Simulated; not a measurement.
**Run report: Ba4Ti4CO13, geometry relaxation (part 3 of 4)**

Continued. System: Ba4Ti4CO13 (slab, 22 atoms in the cell). Method: DFT PBEsol, scalar-relativistic, plane waves, PAW, no spin polarisation; cutoff 420 eV, 1×2×1 k-mesh, Fermi–Dirac smearing of 0.02 eV. The structure derives from a Materials Project entry. The run did not end well. The input holds or restrains some coordinates. It belongs to a series of runs on one base structure; here: start relaxed.

Geometry of the input (Å; fractional positions):
```
7.9667  0.0000  0.0000
0.0000  5.7252  0.0000
0.0000  0.0000  18.6632
Ba 0.0000  0.5000  0.2076
Ti 0.2500  0.5000  0.0582
O  0.2500  0.7435  0.1249
O  0.2500  0.2565  0.1249
O  0.0000  0.5000  0.3570
Ba 0.0000  0.0000  0.0536
Ti 0.2500  0.0000  0.2123
O  0.2500  0.2435  0.2790
O  0.2500  0.7565  0.2790
O  0.0000  0.0000  0.2030
Ba 0.5000  0.5000  0.2076
Ti 0.7500  0.5000  0.0582
O  0.7500  0.7435  0.1249
O  0.7500  0.2565  0.1249
O  0.5000  0.5000  0.3570
Ba 0.5000  0.0000  0.0536
Ti 0.7500  0.0000  0.2123
O  0.7500  0.2435  0.2790
O  0.7500  0.7565  0.2790
O  0.5000  0.0000  0.2030
C  0.6838  0.8371  0.3468
O  0.6838  0.8371  0.4090
```

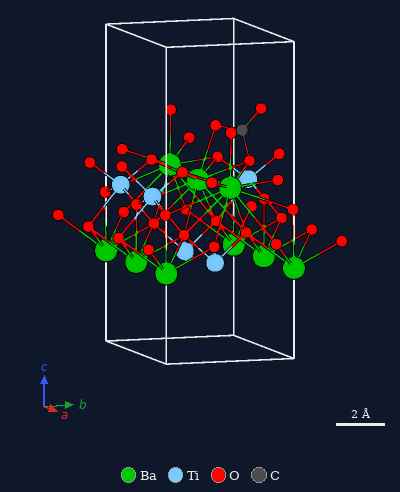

The geometry at step 9 of the log (ball-and-stick view of the cell of the calculation, with the vacuum cut short, seen slightly off an axis; bonded neighbours outside the cell are drawn too).

## Trajectory as extended XYZ, continued
```
22
Lattice="7.9667 0.0000 0.0000 0.0000 5.7252 0.0000 0.0000 0.0000 18.6632" Properties=species:S:1:pos:R:3:forces:R:3 step=3 energy=-40888.32503
Ba    0.0715    2.8353    4.1976    0.0007   0.0961   1.0061
Ti    1.9917    2.8626    1.0868   -0.0023   0.0556   5.2261
O     1.9917    4.2569    2.3311   -0.0022  -1.6150  -3.7158
O     1.9917    1.4683    2.3311   -0.0177   1.5565  -3.6565
O     0.0028    2.8682    6.5811    0.1044   0.0147   0.0247
Ba    0.0000    0.0000    1.0000    0.0486  -0.0540   1.6965
Ti    1.9881   -0.0033    4.1342    0.0194  -0.2042  -0.2628
O     1.9841    1.4096    5.0813   -0.0646   0.3921   0.1025
O     1.9904    4.3034    5.0969   -0.0343  -0.3321  -0.0288
O    -0.0455   -0.0087    3.6122   -0.2829  -0.0080  -0.7064
Ba    3.9055    2.8292    4.1765   -0.1215  -0.0260   0.7857
Ti    5.9750    2.8626    1.0868   -0.0024   0.2220   5.1865
O     5.9750    4.2569    2.3311   -0.0098  -1.8157  -3.4517
O     5.9750    1.4683    2.3311    0.0021   1.3177  -3.2472
O     4.0492    2.9986    6.5434    1.2078   1.8100  -0.2836
Ba    3.9833    0.0000    1.0000   -0.0556  -0.0412   1.6878
Ti    5.9714    0.1218    4.0315    0.1792  -0.3146  -0.6669
O     5.9638    1.3742    5.0983   -0.0304   0.7108   0.1452
O     5.9442    4.3729    5.3734    0.4523   0.2541  -2.3059
O     4.0214   -0.0040    3.6150    0.2330   0.0078  -0.7177
C     5.3850    4.5165    6.4468   -1.0963  -2.0671   5.5109
O     5.5151    4.8820    7.5757   -0.5277   0.0404  -2.3297
22
Lattice="7.9667 0.0000 0.0000 0.0000 5.7252 0.0000 0.0000 0.0000 18.6632" Properties=species:S:1:pos:R:3:forces:R:3 step=4 energy=-40889.69802
Ba    0.0698    2.8445    4.2801   -0.3142   0.2029   0.4101
Ti    1.9917    2.8626    1.0868   -0.0112   0.0299   5.4704
O     1.9917    4.2569    2.3311   -0.0037  -1.7213  -3.7996
O     1.9917    1.4683    2.3311   -0.0220   1.6901  -3.7740
O     0.0136    2.8713    6.6029    0.1332   0.0133   0.3725
Ba    0.0000    0.0000    1.0000    0.0384  -0.0446   1.7773
Ti    1.9868   -0.0071    4.1400    0.0374  -0.2150  -1.0432
O     1.9782    1.4139    5.0676   -0.0291   0.2823   0.4885
O     1.9881    4.2943    5.0820   -0.1393  -0.1058   0.2064
O    -0.0623   -0.0087    3.5551    0.0772   0.0506  -0.3708
Ba    3.8972    2.8321    4.2412    0.1275   0.0173   0.0675
Ti    5.9750    2.8626    1.0868    0.0027   0.2429   5.4406
O     5.9750    4.2569    2.3311   -0.0271  -2.0136  -3.6818
O     5.9750    1.4683    2.3311   -0.0151   1.5472  -3.5149
O     4.1454    3.1481    6.5398    2.7277   2.6337   0.4304
Ba    3.9833    0.0000    1.0000   -0.0471  -0.0405   1.7579
Ti    5.9662    0.1373    4.0213    0.1362  -1.4403  -0.0461
O     5.9600    1.3909    5.0746   -0.0227   0.8802   0.3881
O     5.9245    4.3632    5.3681   -0.1142   0.4315  -0.2842
O     4.0314   -0.0022    3.5565   -0.1430   0.0710  -0.4236
C     5.3738    4.3482    6.5444   -2.8548  -3.5301  -1.2330
O     5.4810    4.9150    7.5521    0.4623   1.0170   1.3635
22
Lattice="7.9667 0.0000 0.0000 0.0000 5.7252 0.0000 0.0000 0.0000 18.6632" Properties=species:S:1:pos:R:3:forces:R:3 step=6 energy=-40890.49827 accepted=F
Ba    0.0399    2.8641    4.3606   -0.2901   0.0747   0.0184
Ti    1.9917    2.8626    1.0868   -0.0490   0.0094   5.5425
O     1.9917    4.2569    2.3311    0.0383  -1.8043  -3.8617
O     1.9917    1.4683    2.3311    0.0154   1.7984  -3.8496
O     0.0287    2.8742    6.6542    0.0475  -0.0041   0.5998
Ba    0.0000    0.0000    1.0000   -0.0025  -0.0209   1.7679
Ti    1.9873   -0.0083    4.0998   -0.0688   0.0698  -0.6493
O     1.9729    1.4067    5.0711    0.0853  -0.0835   0.1647
O     1.9717    4.3064    5.0659    0.0965   0.0753   0.1542
O    -0.0663   -0.0083    3.5037    0.0735   0.0075  -0.0201
Ba    3.8957    2.8276    4.2881   -0.1722  -0.3078  -0.4697
Ti    5.9750    2.8626    1.0868    0.0239   0.1083   5.5880
O     5.9750    4.2569    2.3311   -0.0620  -2.0693  -3.6986
O     5.9750    1.4683    2.3311   -0.0608   1.7351  -3.7235
O     4.4272    3.4109    6.5843  -12.2804 -12.4576   0.7787
Ba    3.9833    0.0000    1.0000   -0.0042  -0.0261   1.6893
Ti    5.9703    0.0875    4.0488    0.0250  -0.9303   0.2874
O     5.9537    1.4105    5.0533   -0.1162   0.2813   0.0418
O     5.8792    4.3641    5.3650    0.5357   1.0286  -0.9641
O     4.0305    0.0004    3.4987   -0.1700   0.0394  -0.0602
C     5.1917    4.1812    6.5628   11.2457  10.9901  -0.1389
O     5.4852    4.8917    7.5344    1.0911   1.4865   0.8058
22
Lattice="7.9667 0.0000 0.0000 0.0000 5.7252 0.0000 0.0000 0.0000 18.6632" Properties=species:S:1:pos:R:3:forces:R:3 step=7 energy=-40891.70122
Ba    0.0290    2.8702    4.3756   -0.1084   0.0068   0.1155
Ti    1.9917    2.8626    1.0868   -0.0421   0.0185   5.5491
O     1.9917    4.2569    2.3311    0.0106  -1.8131  -3.8831
O     1.9917    1.4683    2.3311   -0.0105   1.8010  -3.8599
O     0.0328    2.8761    6.6880    0.0694   0.0059   0.4890
Ba    0.0000    0.0000    1.0000   -0.0023  -0.0177   1.7558
Ti    1.9851   -0.0057    4.0879   -0.0460   0.0105  -0.2848
O     1.9701    1.4027    5.0735    0.0121  -0.1168   0.0291
O     1.9725    4.3116    5.0663   -0.0287   0.1552  -0.0235
O    -0.0657   -0.0082    3.5051   -0.0017  -0.0036  -0.0609
Ba    3.8945    2.8247    4.2871   -0.1098  -0.1496  -0.0882
Ti    5.9750    2.8626    1.0868    0.0158   0.0938   5.5888
O     5.9750    4.2569    2.3311   -0.0509  -2.0568  -3.6700
O     5.9750    1.4683    2.3311   -0.0462   1.7224  -3.7302
O     4.3434    3.3144    6.6074    1.7285   1.7639   0.3768
Ba    3.9833    0.0000    1.0000   -0.0043  -0.0257   1.6901
Ti    5.9677    0.0834    4.0432    0.0491  -0.3751   0.1965
O     5.9492    1.4104    5.0510   -0.0659   0.0359  -0.1177
O     5.8859    4.3782    5.3609    0.0235   0.5449  -0.1888
O     4.0268    0.0005    3.4991   -0.0836   0.0248  -0.1166
C     5.2688    4.2567    6.5646   -1.6629  -1.9680   0.3774
O     5.5183    4.9321    7.5516    0.3543   0.3430  -0.1447
22
Lattice="7.9667 0.0000 0.0000 0.0000 5.7252 0.0000 0.0000 0.0000 18.6632" Properties=species:S:1:pos:R:3:forces:R:3 step=8 energy=-40891.87864
Ba    0.0160    2.8681    4.4192   -0.0169  -0.0069   0.2166
Ti    1.9917    2.8626    1.0868   -0.0558   0.0325   5.5215
O     1.9917    4.2569    2.3311   -0.0029  -1.8589  -3.9299
O     1.9917    1.4683    2.3311   -0.0251   1.8348  -3.8886
O     0.0460    2.8751    6.7644    0.0117   0.0170   0.3445
Ba    0.0000    0.0000    1.0000   -0.0414  -0.0121   1.7550
Ti    1.9764   -0.0045    4.0536   -0.0591  -0.0188   0.1737
O     1.9707    1.3853    5.0756   -0.0167  -0.1009  -0.1253
O     1.9721    4.3299    5.0598    0.0152   0.0334  -0.1030
O    -0.0711   -0.0114    3.4979    0.0059  -0.0211  -0.0543
Ba    3.8774    2.8048    4.2922   -0.0293  -0.0006   0.1749
Ti    5.9750    2.8626    1.0868    0.0219   0.0256   5.6348
O     5.9750    4.2569    2.3311   -0.0676  -2.0507  -3.6488
O     5.9750    1.4683    2.3311   -0.0573   1.7892  -3.8370
O     4.3910    3.3756    6.6659   -0.6896  -1.2299   0.1629
Ba    3.9833    0.0000    1.0000    0.0224  -0.0230   1.6673
Ti    5.9627    0.0534    4.0561   -0.0094   0.2079  -0.0391
O     5.9339    1.4157    5.0330   -0.0634  -0.0877  -0.1533
O     5.8775    4.4141    5.3581    0.0473  -0.2298   0.1427
O     4.0148    0.0017    3.4841    0.0055  -0.0053  -0.1241
C     5.2851    4.2168    6.5991    0.4433   1.7852   0.3554
O     5.5646    4.9786    7.5382    0.5598  -0.0819  -0.2482
22
Lattice="7.9667 0.0000 0.0000 0.0000 5.7252 0.0000 0.0000 0.0000 18.6632" Properties=species:S:1:pos:R:3:forces:R:3 step=9 energy=-40892.06603
Ba    0.0100    2.8653    4.5480   -0.0209   0.0373   0.1276
Ti    1.9917    2.8626    1.0868   -0.0466   0.0219   5.6694
O     1.9917    4.2569    2.3311   -0.0192  -1.8998  -3.9536
O     1.9917    1.4683    2.3311   -0.0396   1.8781  -3.9142
O     0.0550    2.8818    6.9128   -0.0073   0.0269   0.2675
Ba    0.0000    0.0000    1.0000   -0.0296  -0.0145   1.8004
Ti    1.9683   -0.0095    4.0602   -0.0676   0.0081  -0.2782
O     1.9658    1.3733    5.0800    0.0051  -0.0048   0.0851
O     1.9743    4.3312    5.0674    0.0349   0.0089   0.0918
O    -0.0771   -0.0155    3.4932    0.0217  -0.0054   0.0711
Ba    3.8748    2.8123    4.3845   -0.0554   0.0082   0.0285
Ti    5.9750    2.8626    1.0868    0.0205   0.0306   5.7422
O     5.9750    4.2569    2.3311   -0.0718  -2.0874  -3.6729
O     5.9750    1.4683    2.3311   -0.0551   1.8201  -3.8926
O     4.4549    3.3998    6.7669   -0.1825  -0.0169  -0.0358
Ba    3.9833    0.0000    1.0000   -0.0020  -0.0203   1.7025
Ti    5.9561    0.0612    4.0469    0.0044  -0.0800  -0.2708
O     5.9169    1.4165    5.0206   -0.0303   0.0327   0.1056
O     5.8771    4.4387    5.3787   -0.2155   0.0793   0.1082
O     4.0089    0.0011    3.4716    0.0425  -0.0113   0.0048
C     5.3071    4.3036    6.6368    0.6577   0.1687   0.7953
O     5.6885    5.0253    7.5734    0.0555   0.0192  -0.5831
22
Lattice="7.9667 0.0000 0.0000 0.0000 5.7252 0.0000 0.0000 0.0000 18.6632" Properties=species:S:1:pos:R:3:forces:R:3 step=10 energy=-40892.21049
Ba    0.0030    2.8794    4.7172    0.2565  -0.1188   0.0354
Ti    1.9917    2.8626    1.0868   -0.0483   0.0267   5.7756
O     1.9917    4.2569    2.3311   -0.0141  -1.9226  -3.9819
O     1.9917    1.4683    2.3311   -0.0200   1.9030  -3.9493
O     0.0525    2.9457    7.1007   -0.0743   0.1104   0.2461
Ba    0.0000    0.0000    1.0000   -0.0110  -0.0121   1.8626
Ti    1.9659   -0.0002    4.0567   -0.0525   0.0608  -0.2109
O     1.9793    1.3684    5.0979    0.0055  -0.0146   0.0226
O     1.9922    4.3538    5.0815    0.0333  -0.0303   0.0985
O    -0.0726   -0.0105    3.4992    0.0547  -0.0098   0.0082
Ba    3.8837    2.8259    4.4483   -0.0787  -0.0066  -0.0033
Ti    5.9750    2.8626    1.0868    0.0300   0.0410   5.8190
O     5.9750    4.2569    2.3311   -0.0524  -2.1126  -3.7329
O     5.9750    1.4683    2.3311   -0.0445   1.8415  -3.9122
O     4.5726    3.4292    6.8139   -0.0229   0.1732  -0.0009
Ba    3.9833    0.0000    1.0000   -0.0134  -0.0226   1.7623
Ti    5.9651    0.0655    4.0330    0.0105   0.0163  -0.3009
O     5.9131    1.3981    5.0379   -0.0379   0.0447   0.0929
O     5.9372    4.4393    5.3587   -0.2672   0.0602   0.0813
O     4.0165   -0.0016    3.4702    0.0186  -0.0075  -0.0385
C     5.4473    4.3114    6.6447    0.1382  -0.0120   0.6609
O     5.8870    5.0350    7.5507    0.1916  -0.0066  -0.3314
22
Lattice="7.9667 0.0000 0.0000 0.0000 5.7252 0.0000 0.0000 0.0000 18.6632" Properties=species:S:1:pos:R:3:forces:R:3 step=11 energy=-40892.37641
Ba    0.0367    2.8644    4.8442    0.0104  -0.0342   0.1726
Ti    1.9917    2.8626    1.0868   -0.0469   0.0317   5.8199
O     1.9917    4.2569    2.3311   -0.0139  -1.9434  -4.0011
O     1.9917    1.4683    2.3311   -0.0254   1.9213  -3.9665
O    -0.0036    3.0489    7.2565   -0.1918   0.2676   0.1771
Ba    0.0000    0.0000    1.0000   -0.0098  -0.0164   1.8827
Ti    1.9614    0.0021    4.0456   -0.0053  -0.0527  -0.0907
O     2.0020    1.3532    5.1094   -0.0302   0.0233   0.0317
O     2.0121    4.3710    5.0941   -0.0336  -0.0068   0.0086
O    -0.0715   -0.0124    3.5000    0.0964   0.0126   0.0005
Ba    3.8808    2.8361    4.5012    0.1054   0.0285   0.0356
Ti    5.9750    2.8626    1.0868    0.0357   0.0482   5.8722
O     5.9750    4.2569    2.3311   -0.0467  -2.1268  -3.7765
O     5.9750    1.4683    2.3311   -0.0341   1.8525  -3.9493
O     4.5908    3.5237    6.8921    0.1156   0.3484  -0.0692
Ba    3.9833    0.0000    1.0000   -0.0197  -0.0226   1.7613
Ti    5.9628    0.0692    4.0192    0.0219   0.0088  -0.0498
O     5.9077    1.3934    5.0421    0.0162   0.0126   0.0175
O     5.9303    4.4504    5.3592   -0.1596   0.0316   0.1001
O     4.0163   -0.0018    3.4583    0.0214  -0.0061  -0.0530
C     5.5141    4.3453    6.6791   -0.0512  -0.1276   0.3968
O     6.0648    5.0442    7.5512    0.2457  -0.2484  -0.3175
22
Lattice="7.9667 0.0000 0.0000 0.0000 5.7252 0.0000 0.0000 0.0000 18.6632" Properties=species:S:1:pos:R:3:forces:R:3 step=12 energy=-40892.60694
Ba    0.0415    2.8611    4.9557    0.1058  -0.0430   0.1556
Ti    1.9917    2.8626    1.0868   -0.0500   0.0323   5.8545
O     1.9917    4.2569    2.3311   -0.0010  -1.9528  -4.0333
O     1.9917    1.4683    2.3311   -0.0128   1.9367  -3.9994
O    -0.0844    3.1821    7.3745   -0.5035   0.6657   0.2204
Ba    0.0000    0.0000    1.0000    0.0006  -0.0175   1.9023
Ti    1.9623    0.0034    4.0365   -0.0179  -0.0838   0.0670
O     2.0141    1.3461    5.1150   -0.0437   0.0657   0.0023
O     2.0203    4.3798    5.0975   -0.0355  -0.0090  -0.0740
O    -0.0634   -0.0113    3.5012    0.0185   0.0061  -0.0108
Ba    3.8917    2.8434    4.5306    0.0275   0.0329   0.0107
Ti    5.9750    2.8626    1.0868    0.0400   0.0481   5.8982
O     5.9750    4.2569    2.3311   -0.0322  -2.1267  -3.7933
O     5.9750    1.4683    2.3311   -0.0204   1.8561  -3.9562
O     4.5880    3.6009    6.9304    0.2237   0.4702  -0.0713
Ba    3.9833    0.0000    1.0000   -0.0219  -0.0226   1.7541
Ti    5.9672    0.0704    4.0128    0.0438   0.0111  -0.0440
O     5.9094    1.3873    5.0488    0.0189   0.0163   0.0325
O     5.9229    4.4531    5.3526   -0.0771   0.0298   0.1457
O     4.0215   -0.0022    3.4498    0.0286   0.0000  -0.0338
C     5.5594    4.3527    6.6922   -0.3474  -0.4494   0.0510
O     6.2174    4.9959    7.5427    0.6570  -0.4648  -0.0767
22
Lattice="7.9667 0.0000 0.0000 0.0000 5.7252 0.0000 0.0000 0.0000 18.6632" Properties=species:S:1:pos:R:3:forces:R:3 step=14 energy=-40893.96380
Ba    0.0761    2.8442    5.1372    0.0779  -0.0394   0.1997
Ti    1.9917    2.8626    1.0868   -0.0601   0.0397   5.8283
O     1.9917    4.2569    2.3311    0.0224  -1.9153  -4.0451
O     1.9917    1.4683    2.3311    0.0104   1.9083  -3.9759
O    -0.2646    3.4754    7.5533   -2.3339   2.4764  -0.0722
Ba    0.0000    0.0000    1.0000    0.0101  -0.0212   1.8777
Ti    1.9583    0.0048    4.0268    0.0383  -0.0535   0.1851
O     2.0359    1.3348    5.1290   -0.0378   0.0961  -0.0558
O     2.0366    4.3847    5.0898   -0.0951  -0.1101  -0.0976
O    -0.0580   -0.0090    3.5026   -0.0548   0.0190   0.0618
Ba    3.8961    2.8509    4.5445    0.0385   0.0071  -0.1228
Ti    5.9750    2.8626    1.0868    0.0525   0.0485   5.8826
O     5.9750    4.2569    2.3311   -0.0218  -2.0854  -3.7678
O     5.9750    1.4683    2.3311   -0.0098   1.8059  -3.8906
O     4.5730    3.7358    6.9784    0.5339   0.3948   0.1542
Ba    3.9833    0.0000    1.0000   -0.0217  -0.0226   1.7128
Ti    5.9785    0.0722    4.0078    0.0212   0.1906  -0.1795
O     5.9143    1.3825    5.0632    0.0705  -0.0097   0.0333
O     5.9264    4.4472    5.3468    0.0556  -0.1739   0.7297
O     4.0322   -0.0016    3.4399    0.0702  -0.0004   0.0767
C     5.6216    4.3199    6.7027   -0.9765  -0.6095  -1.2155
O     6.4408    4.8767    7.5284    2.6112  -1.9452   0.6823
22
Lattice="7.9667 0.0000 0.0000 0.0000 5.7252 0.0000 0.0000 0.0000 18.6632" Properties=species:S:1:pos:R:3:forces:R:3 step=15 energy=-40895.09866
Ba    0.0836    2.8387    5.1616    0.1196  -0.0825   0.1668
Ti    1.9917    2.8626    1.0868   -0.0647   0.0406   5.7648
O     1.9917    4.2569    2.3311    0.0315  -1.8268  -3.9581
O     1.9917    1.4683    2.3311    0.0197   1.8176  -3.8729
O    -0.3968    3.6182    7.5645   -1.5607   1.5257  -0.2950
Ba    0.0000    0.0000    1.0000    0.0124  -0.0241   1.7579
Ti    1.9562    0.0031    4.0299    0.0528   0.0552  -0.0882
O     2.0358    1.3387    5.1290   -0.0134   0.0708   0.0126
O     2.0345    4.3787    5.0841   -0.1091  -0.1827   0.0666
O    -0.0598   -0.0072    3.5061   -0.0685   0.0206   0.2194
Ba    3.8966    2.8520    4.5353    0.0075  -0.0436  -0.2910
Ti    5.9750    2.8626    1.0868    0.0566   0.0774   5.7910
O     5.9750    4.2569    2.3311   -0.0212  -2.0132  -3.6517
O     5.9750    1.4683    2.3311   -0.0108   1.6913  -3.7375
O     4.5755    3.7662    6.9902    0.4747   0.2471   0.5034
Ba    3.9833    0.0000    1.0000   -0.0215  -0.0240   1.6018
Ti    5.9824    0.0783    4.0036   -0.0123   0.2529  -0.4687
O     5.9174    1.3834    5.0678    0.0816   0.0250   0.1248
O     5.9300    4.4412    5.3518    0.1395  -0.2220   1.1982
O     4.0371   -0.0012    3.4425    0.0918  -0.0053   0.2431
C     5.6355    4.2869    6.6950   -0.4938  -0.1039  -1.5245
O     6.5567    4.7674    7.5355    1.2870  -1.2953   0.4390
```

Timing: the PBEsol relaxation behind this (22 atoms in its input) lasted 6.5 min of wall time on 2 threads of Arm Neoverse V1, with a peak memory of 1.3 GiB. Command: `dft run input.yaml --threads 2 --pin off --max-ram 5120MiB --backend cpu --events-out ev --progress --plain --runs-dir out`. The host was shared, and the program was a development build.
